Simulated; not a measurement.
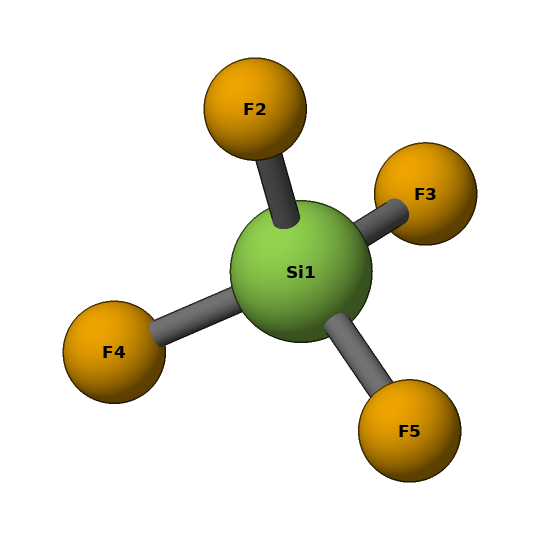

The questions are on Mulliken charges. The geometry was computed by an optimisation with PBE0-D4/def2-TZVP. Properties computed with RKS PBE0-D4/def2-TZVP.

List the Mulliken charges.

| atom | value (e) |
| --- | --- |
| Si1 | 1.04 |
| F2 | −0.26 |
| F3 | −0.26 |
| F4 | −0.26 |
| F5 | −0.26 |

Mulliken values depend strongly on the basis set and can even reverse the polarity of a bond.

The PBE0-D4/def2-TZVP relaxation behind this (5 atoms in its input) took 2.7 s (wall time) on 8 threads of Arm Neoverse V2. The host was shared, and the program was a development build.
